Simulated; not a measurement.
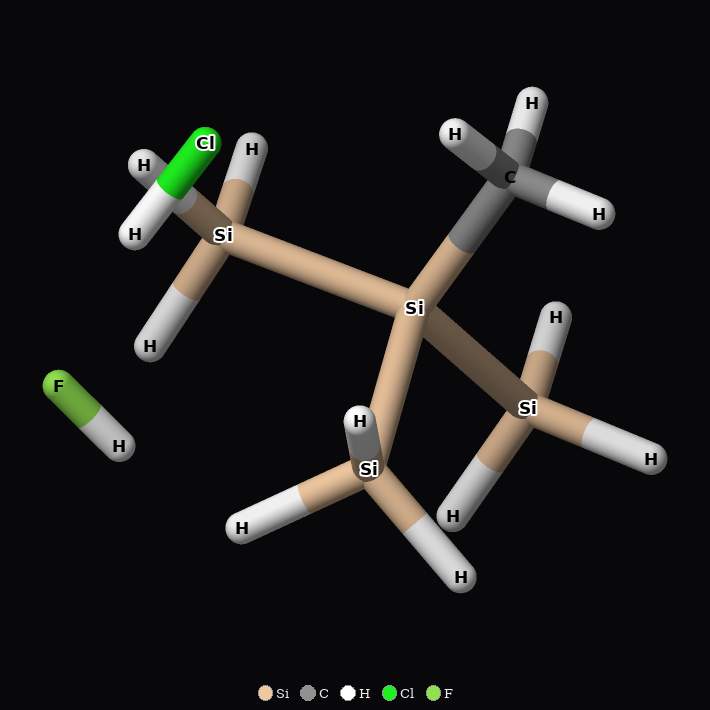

The structure as it stands in the input.

Input file:

```yaml
crystal:
  periodic: [false, false, false]
  atoms:
    - {symbol: Si, position_ang: [-0.383513, -0.048706, -0.668640]}
    - {symbol: Si, position_ang: [1.887276, -0.406407, -0.204450]}
    - {symbol: Si, position_ang: [-1.622894, -0.418867, 1.282213]}
    - {symbol: Si, position_ang: [-0.978907, -1.724801, -2.189345]}
    - {symbol: C, position_ang: [-0.651099, 1.673839, -1.385561]}
    - {symbol: H, position_ang: [1.202748, 1.833980, 2.675991]}
    - {symbol: Cl, position_ang: [0.927127, 2.963097, 2.117527]}
    - {symbol: H, position_ang: [1.866928, -0.520059, 2.435565]}
    - {symbol: F, position_ang: [1.649892, 0.012834, 3.171410]}
    - {symbol: H, position_ang: [2.021195, -1.308451, 0.994966]}
    - {symbol: H, position_ang: [2.610227, -1.111808, -1.296052]}
    - {symbol: H, position_ang: [2.614598, 0.847414, 0.125524]}
    - {symbol: H, position_ang: [-3.075145, -0.419835, 0.952764]}
    - {symbol: H, position_ang: [-1.263129, -1.754698, 1.832250]}
    - {symbol: H, position_ang: [-1.368384, 0.616451, 2.316417]}
    - {symbol: H, position_ang: [-2.433691, -1.673971, -2.501216]}
    - {symbol: H, position_ang: [-0.663704, -3.060853, -1.613787]}
    - {symbol: H, position_ang: [-0.218081, -1.568682, -3.460168]}
    - {symbol: H, position_ang: [-1.707382, 1.829979, -1.615308]}
    - {symbol: H, position_ang: [-0.077791, 1.808260, -2.305158]}
    - {symbol: H, position_ang: [-0.336472, 2.430983, -0.664841]}
basis:
  gaussian: {orbitals: 6-31G}
hamiltonian: {xc: {name: CAM-B3LYP}, dispersion: d4}
neb:
  images: 7
  climbing: immediate
  max_iterations: 40
  initial_path: idpp
  final_atoms:
    - {symbol: Si, position_ang: [-0.776294, -0.181812, -0.034228]}
    - {symbol: Si, position_ang: [3.256613, -0.187012, -0.095286]}
    - {symbol: Si, position_ang: [-2.674651, -0.289331, 1.328105]}
    - {symbol: Si, position_ang: [-0.925924, -1.841844, -1.677894]}
    - {symbol: C, position_ang: [-0.561748, 1.519268, -0.807874]}
    - {symbol: H, position_ang: [1.497303, 1.811608, 2.068758]}
    - {symbol: Cl, position_ang: [0.559587, 2.208851, 2.852996]}
    - {symbol: H, position_ang: [0.409325, -0.517186, 0.811876]}
    - {symbol: F, position_ang: [2.819013, 1.124860, 0.735257]}
    - {symbol: H, position_ang: [3.056307, -1.369551, 0.769734]}
    - {symbol: H, position_ang: [2.417081, -0.256728, -1.311760]}
    - {symbol: H, position_ang: [4.684813, -0.016030, -0.446781]}
    - {symbol: H, position_ang: [-3.896587, -0.109014, 0.495083]}
    - {symbol: H, position_ang: [-2.754995, -1.620958, 1.987842]}
    - {symbol: H, position_ang: [-2.659019, 0.767671, 2.374085]}
    - {symbol: H, position_ang: [-2.107625, -1.602544, -2.552077]}
    - {symbol: H, position_ang: [-1.067989, -3.186890, -1.056321]}
    - {symbol: H, position_ang: [0.288298, -1.855110, -2.542592]}
    - {symbol: H, position_ang: [-1.418266, 1.759088, -1.441867]}
    - {symbol: H, position_ang: [0.338410, 1.559145, -1.425140]}
    - {symbol: H, position_ang: [-0.483847, 2.283220, -0.031818]}
```

Command:

```sh
dft run in.yaml --threads 4 --pin off --events-out ev --progress --plain --max-ram 66560MiB --backend cpu
```

What the program printed (its end):

```
mean field -48005.97922183 eV, -1764.1871967808 hartree, gradient 1.4e-6 eV, S^2 0.000000; 0 other end points of the search recorded, 0 dependent functions left out
the calculation of the forces begins
reference -48005.97940344 eV, -1764.1872034548 hartree; 51, 51 occupied and 60, 60 virtual orbitals, 1449 factors
these checks for a lower state are left out or cut short: stability, starts, cluster_reference, orbital_swaps, neighbouring_geometries, increment
1449 factors; integrals over basis functions are off by at most 1.8e-4 eV
668 factors; integrals over basis functions are off by at most 4.3e-7 eV
mean field -48006.12526444 eV, -1764.1925637479 hartree, gradient 2.4e-6 eV, S^2 0.000000; 0 other end points of the search recorded, 0 dependent functions left out
the calculation of the forces begins
reference -48006.12544657 eV, -1764.1925704410 hartree; 51, 51 occupied and 60, 60 virtual orbitals, 1449 factors
NEB iter  24: max|band force component| = 4.972e-2 eV/Å  barrier→ = 1.3206 eV  barrier← = 1.9387 eV  CI = image 4  CI's point: of a kind that is not told: the force calls were inconclusive, a negative curvature could not be distinguished from the path's own, the only one lies far off the path, or fixed occupations may fill a level only in part  Δτ_max = 0.0000 Å  (2247 SCF iters)
WARN: NEB end point (image 8): the path dips 0.235319 eV below it before the top, so the barrier from the dip is that much higher. The path crosses a lower well, or the end point is a saddle point, which neb.relax_end_points tests for
Total energy: -48006.59360342 eV, -1764.2097748878 hartree
Atom 0 at    -0.473539    -0.071540    -0.330783 Å, force     0.021295    -0.002937     0.001918 eV/Å
Atom 1 at     2.222442    -0.228239    -0.142526 Å, force    -0.000227    -0.000091    -0.010635 eV/Å
Atom 2 at    -1.862964    -0.395217     1.548265 Å, force    -0.005964    -0.003626     0.007964 eV/Å
Atom 3 at    -0.582154    -1.877868    -1.849630 Å, force     0.000684    -0.001698     0.004629 eV/Å
Atom 4 at    -0.536393     1.627878    -1.181085 Å, force    -0.010991     0.000943    -0.007693 eV/Å
Atom 5 at     0.910608     1.290283     2.373024 Å, force    -0.013234     0.037210    -0.003753 eV/Å
Atom 6 at     0.723884     2.791643     2.089374 Å, force     0.010629    -0.014804     0.000039 eV/Å
Atom 7 at     0.837825    -0.070378     0.901397 Å, force    -0.011366     0.010817     0.012886 eV/Å
Atom 8 at     0.992930     0.083514     2.323358 Å, force    -0.003688    -0.034983    -0.000563 eV/Å
Atom 9 at     2.661752    -1.552571     0.369728 Å, force     0.002346     0.004377    -0.002015 eV/Å
Atom 10 at     2.213407    -0.206467    -1.635135 Å, force    -0.000672     0.001273    -0.006092 eV/Å
Atom 11 at     2.938167     0.942050     0.415865 Å, force    -0.000801    -0.007762     0.000722 eV/Å
Atom 12 at    -3.244524    -0.590477     0.989529 Å, force     0.003975     0.003456     0.001347 eV/Å
Atom 13 at    -1.435286    -1.655164     2.220583 Å, force    -0.003654    -0.003227    -0.002096 eV/Å
Atom 14 at    -1.824498     0.784331     2.447702 Å, force    -0.002234     0.007280     0.001113 eV/Å
Atom 15 at    -2.021835    -2.105110    -2.187836 Å, force     0.000844    -0.001752     0.002713 eV/Å
Atom 16 at    -0.016829    -3.113777    -1.225099 Å, force     0.006108     0.000299    -0.001274 eV/Å
Atom 17 at     0.181052    -1.548547    -3.092983 Å, force     0.000818     0.000803    -0.001518 eV/Å
Atom 18 at    -1.554839     1.816769    -1.534841 Å, force     0.004192    -0.000199     0.002332 eV/Å
Atom 19 at     0.139280     1.673651    -2.038399 Å, force     0.000699     0.004224    -0.000657 eV/Å
Atom 20 at    -0.268686     2.404935    -0.460405 Å, force     0.001240     0.000396     0.000633 eV/Å
Dipole moment:    -0.167083    -1.072272    -1.242815 e Å
```

Self-consistency was reached.

Cost: the calculation behind this (21 atoms in its input) took 16 min of wall time on 4 threads of AMD EPYC 7R13. The host was shared with other jobs. The program was a development build.
